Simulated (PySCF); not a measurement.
C5H10F2OSi

```yaml
atoms:
  - { symbol: C, position_ang: [1.1014, -1.4271, -0.8800] }
  - { symbol: C, position_ang: [0.4268, -0.2977, -0.1060] }
  - { symbol: O, position_ang: [1.1639, 0.8828, -0.2563] }
  - { symbol: Si, position_ang: [1.9341, 1.7668, 0.8643] }
  - { symbol: C, position_ang: [-0.9748, -0.0413, -0.6355] }
  - { symbol: C, position_ang: [-2.0191, 0.5031, 0.3008] }
  - { symbol: F, position_ang: [-1.6735, 0.7310, 1.5927] }
  - { symbol: C, position_ang: [-2.1116, -0.9145, -0.1840] }
  - { symbol: F, position_ang: [-1.8446, -1.9265, 0.6814] }
  - { symbol: H, position_ang: [0.5328, -2.3464, -0.7730] }
  - { symbol: H, position_ang: [1.1731, -1.1633, -1.9324] }
  - { symbol: H, position_ang: [2.1044, -1.5807, -0.4913] }
  - { symbol: H, position_ang: [0.3596, -0.5744, 0.9527] }
  - { symbol: H, position_ang: [3.0216, 1.0009, 1.4840] }
  - { symbol: H, position_ang: [1.0264, 2.2122, 1.9215] }
  - { symbol: H, position_ang: [2.4096, 2.8342, -0.0004] }
  - { symbol: H, position_ang: [-0.9874, 0.3188, -1.6562] }
  - { symbol: H, position_ang: [-2.7475, 1.2353, -0.0263] }
  - { symbol: H, position_ang: [-2.9050, -1.2038, -0.8634] }
```

Geometry: GFN2-xTB.

These are results of PBE0/pcSseg-1, SCF density, gas phase, non-relativistic (PySCF 2.14.0), not measurements.

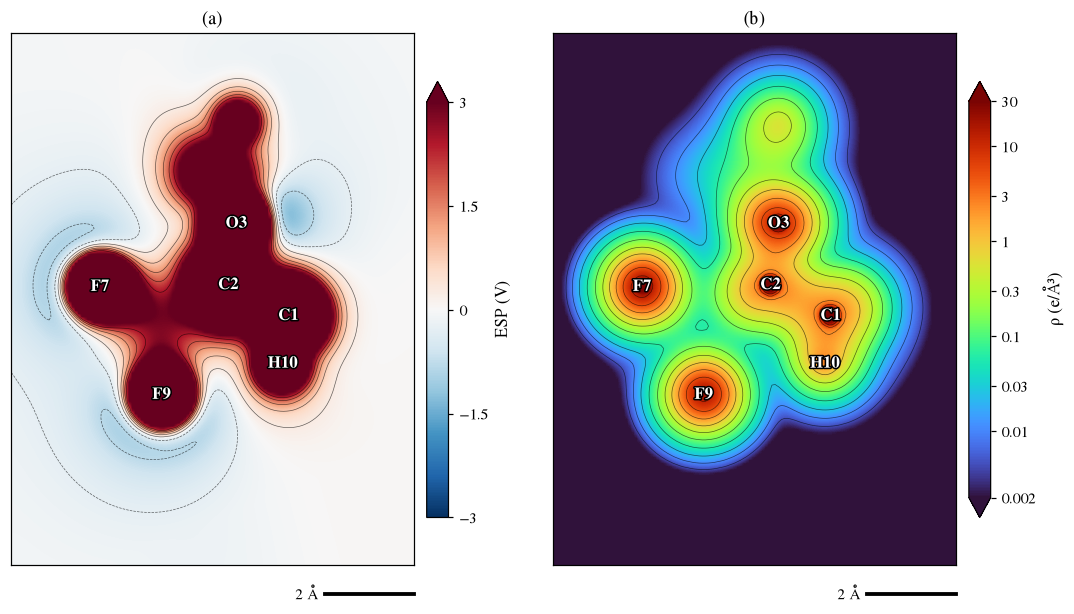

Figure 1. (a) electrostatic potential; (b) total electron density on the plane of atoms C2, C1 and H10.

Q: What do the fields say about this system?

A:
- The plane passes through C, O, F and H nuclei.
- C–O (1.40 Å): ρ at the midpoint is about 2.1 e/Å³, with its minimum of 1.8 e/Å³ about 0.5 Å from C.
- C–C (1.53 Å): ρ is about 1.7 e/Å³ halfway.
- C–H (1.09 Å): ρ at the midpoint is about 2 e/Å³.
- In this plane, outside the dense part of the molecule, the potential is most negative (−1.3 V) near O3.

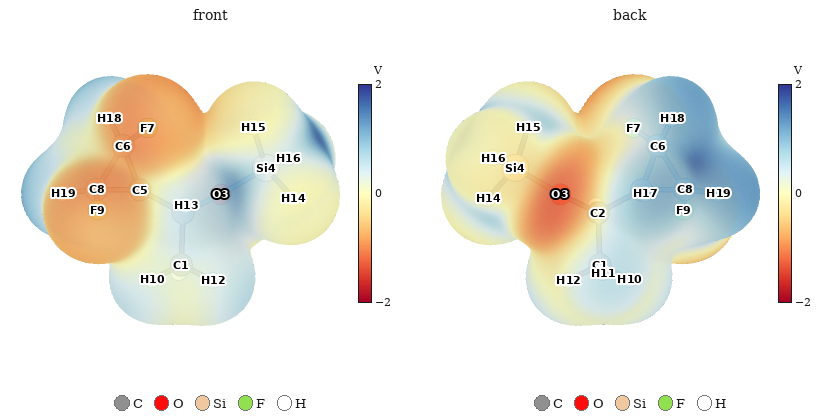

Figure 2. The electrostatic potential painted on the density surface at 0.002 e/bohr³, seen from the front and from behind; the colour scale runs from red (negative) to blue (positive).

Q: Describe the electrostatic potential map.

A: The most negative region (about −1.2 V, or −28 kcal/mol for a unit charge) lies over O3, the most positive (about +1.6 V, or +37 kcal/mol for a unit charge) over Si4, C5, C6 and C8. O3 is a likely acceptor of a hydrogen bond.

Time and hardware: the PBE0/pcSseg-1 NMR shielding run behind this (19 atoms in its input) took 84 s on one thread of Arm Neoverse N1, with a peak memory of 0.9 GiB. The host was shared, so the time is rough.
